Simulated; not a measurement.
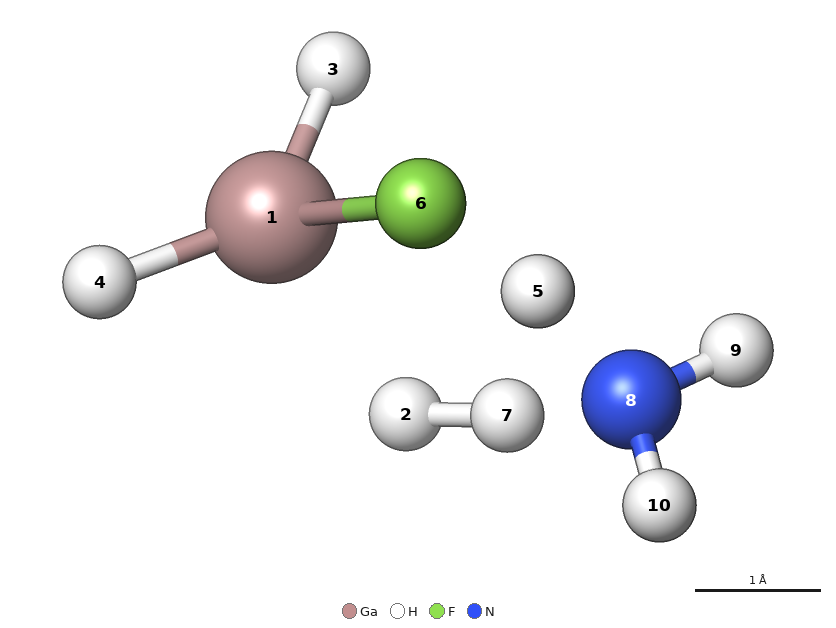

Simulated data, not a measurement (program: the program).

Geometry: start.

What are the angles H3–Ga1–F6, H4–Ga1–F6?

```tsv
angle	degrees
H3–Ga1–F6	103.7
H4–Ga1–F6	105.2
```

Run time: the PBE0-D4/def2-SVP run behind this (10 atoms in its input) needed 54 s of wall time on 4 threads (processor not recorded). The program was a development build.
